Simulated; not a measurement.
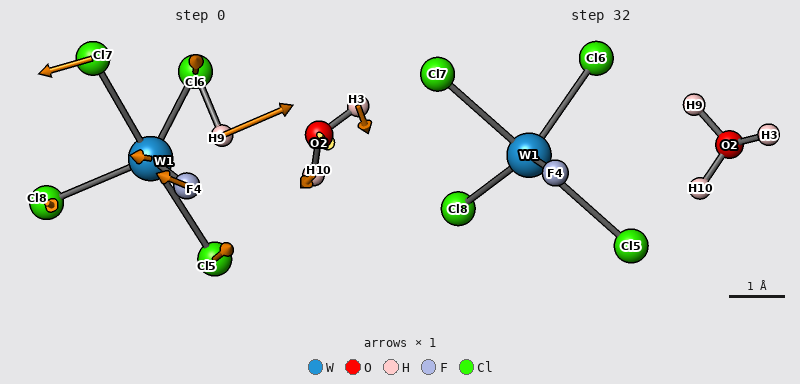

The structure of WH$_{3}$OCl$_{4}$F before (left) and after (right) a relaxation, at one scale. The orange arrows give the displacements, at their true length.

A ball-and-stick model, seen from a free direction.

The run was meant to prepare an end point of a later path (reaction) calculation, from a guessed geometry; whether the relaxed structure still is that end point isn't judged here.

Computed with RHF/def2-SVP.

The input:
```yaml
crystal:
  periodic: [false, false, false]
  atoms:
    - { symbol: W, position_ang: [0.087636, -0.122208, -0.522892] }
    - { symbol: O, position_ang: [-0.493669, 0.421308, 2.505717] }
    - { symbol: H, position_ang: [-1.109986, 0.332865, 3.221032] }
    - { symbol: F, position_ang: [1.652837, -0.270696, 0.375727] }
    - { symbol: Cl, position_ang: [-0.024213, 2.276549, -0.008814] }
    - { symbol: Cl, position_ang: [-2.27473, -0.41913, 0.192769] }
    - { symbol: Cl, position_ang: [0.118748, -2.44492, -0.942952] }
    - { symbol: Cl, position_ang: [-0.094999, 0.443747, -2.712495] }
    - { symbol: H, position_ang: [-1.219151, 0.427637, 0.559962] }
    - { symbol: H, position_ang: [-0.628873, 1.302549, 2.121044] }
basis:
  gaussian: { orbitals: def2-SVP }
hamiltonian:
  xc: hf
relax:
  f_tol: 0.03
  max_steps: 50
```

Launched with:
```bash
dft run input.yaml --threads 4 --pin off --max-ram 5120MiB --backend cpu --events-out ev --progress --plain --runs-dir out
```

### Describe what moved and what it gained.

Over 31 accepted moves (32 points after the start) the energy falls by 2.459 eV. The largest force component goes from 1.6 to 0.011 eV/Å. The line search rejected the trial step at point 17 of the run, counted from 0. H9 moves most after the best rigid fit: 1.46 Å. By element the largest moves are H 1.46 Å, O 1.33 Å, Cl 1.06 Å, F 0.76 Å, W 0.51 Å. Some distances before and after: W1–H9 1.784 → 3.575 Å, O2–H9 2.077 → 0.982 Å, W1–O2 3.131 → 4.057 Å, Cl6–H9 1.402 → 2.089 Å. New bonds form, among them: O2–H9 (2.08 → 0.98 Å). Bonds break, among them: Cl6–H9 (1.40 → 2.09 Å). Bond angles that change, for instance: F4–W1–Cl6 132.0° → 113.4°, F4–W1–Cl8 124.7° → 137.5°, F4–W1–Cl5 90.9° → 84.4°.

Limits of the set-up: Hartree-Fock leaves out electron correlation.

The run behind this (10 atoms in its input) took 97 s of wall time on 4 threads of Arm Neoverse V1, with a peak memory of 0.5 GiB. The host was shared, and the program was a development build.
